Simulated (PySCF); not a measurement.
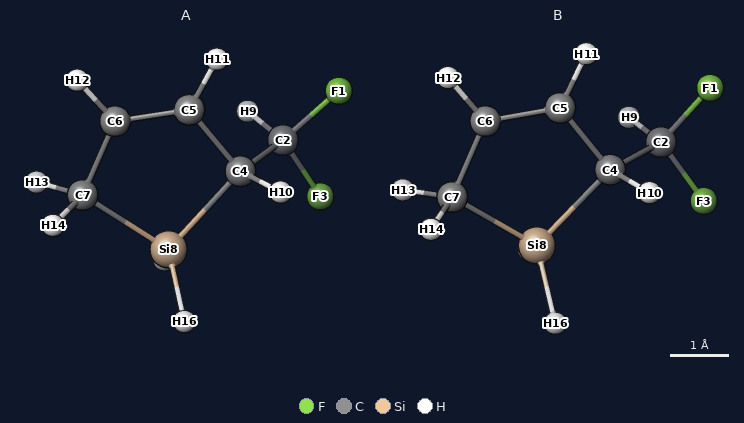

Two geometries of C$_{5}$H$_{8}$F$_{2}$Si, drawn at one scale. One is the start of a relaxation, the other its converged end. Style: ball-and-stick. Shown at a tilt.

These are results of PySCF 2.14.0, density-fitted response routines, PBE0-D3(BJ)/def2-SVP geometry optimisation, gas phase, not measurements. 

### Which geometry has the lower energy?

Structure B is the relaxed one. The start comes from GFN2-xTB. Its atoms were then displaced at random by about 0.01 Å. After 10 geometry steps the energy has fallen by 0.166 eV. An F atom moves most after the best rigid fit: 0.28 Å. Largest moves by element: F 0.28 Å, H 0.23 Å, C 0.12 Å, Si 0.10 Å. Near-neighbour distances that change, for instance: C–H 1.067 → 1.096 Å, C–C 1.482 → 1.507 Å, C–C 1.318 → 1.341 Å, C–C 1.527 → 1.508 Å. Among the angles between lasting bonds that change: C–C–H 109.6° → 105.4°, H–Si–H 112.3° → 108.9°, C–C–C 110.5° → 113.6°.

The PBE0-D3(BJ)/def2-SVP geometry optimisation behind this (16 atoms in its input) took 1.7 min on one thread of Arm Neoverse V2, with a peak memory of 0.63 GiB. The host was shared with other jobs.
